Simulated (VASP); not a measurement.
# Where the bands of ZnSe and GaAs lie beside each other

The map shows the density of states layer by layer in a superlattice of ZnSe and GaAs, 24 atoms joined at (110) planes. Calculated in VASP with the LDA functional (a plane-wave cutoff of 420 eV and 6 × 4 × 1 k-points). The diagram gives the band edges of the two bulk crystals, lined up by the potentials at the atomic cores on either side of the contact; the numbers are gaps in eV. For HSE06 the line-up is the same and the bulk edges are recomputed.

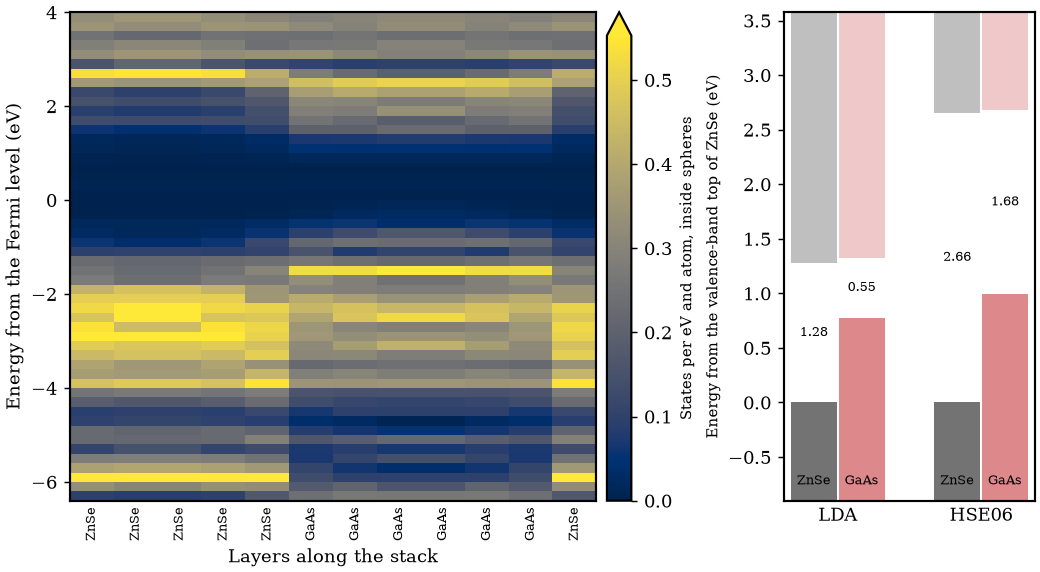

LDA puts the valence-band top of GaAs 0.78 eV above that of ZnSe and its conduction-band bottom 0.05 eV above. HSE06 puts the valence-band top of GaAs 1.00 eV above that of ZnSe and its conduction-band bottom 0.02 eV above. So the choice of functional moves these offsets by up to 0.2 eV. Where a computed gap is too small, the real conduction edge lies higher than drawn, which can change the order of the edges. The superlattice itself has a gap of 0.59 eV; its lowest empty states are too few to show in the map. Both share the in-plane lattice of ZnSe, so GaAs is strained, which shifts its edges. Spin–orbit coupling is left out.

Measured cost: 5.4 min on 4 MPI ranks of AMD EPYC 7R43 (Zen 3), shared host (VASP, SCF and DOS, LDA, ZnGaAsSe, 24 atoms, k-mesh 6×4×1, cutoff 420 eV).
